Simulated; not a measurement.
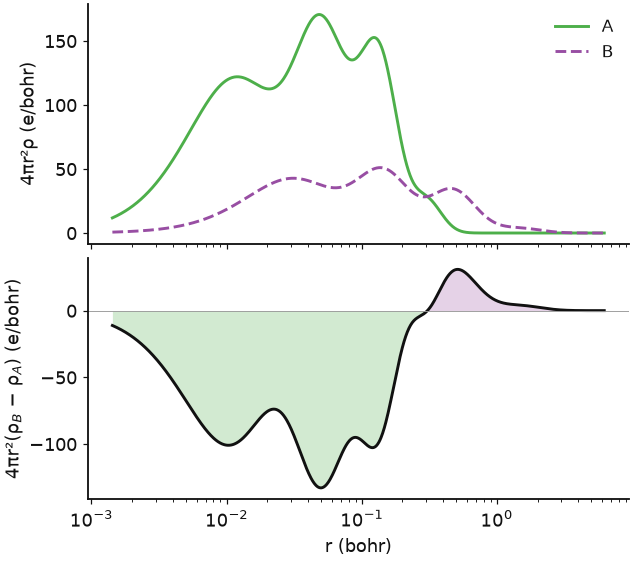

Two nuclei with the same 33 electrons, [Ar] 3d10 4s2 4p3 (high spin), were computed: Br²⁺; Pu⁶¹⁺. The calculation used the in-house radial solver at this level: non-relativistic Kohn-Sham, LDA (Slater exchange, Perdew-Wang correlation), spin-polarised, spherical densities, point nucleus.

The plot shows both radial densities and the radial density of run B less that of run A; on the logarithmic r axis, areas aren't charges.

Assign A and B and describe the change of the density.

A is Pu⁶¹⁺; B is Br²⁺. B holds 19 electrons more than A where the difference is positive (most at r = 0.51 bohr) and 19 electrons fewer where it is negative (most at r = 0.050 bohr), with no net change. The larger nuclear charge draws every shell in.

Cost: of two timed runs behind this, the shorter needed 0.15 s of wall time and the longer 0.16 s, on one thread (processor not recorded).
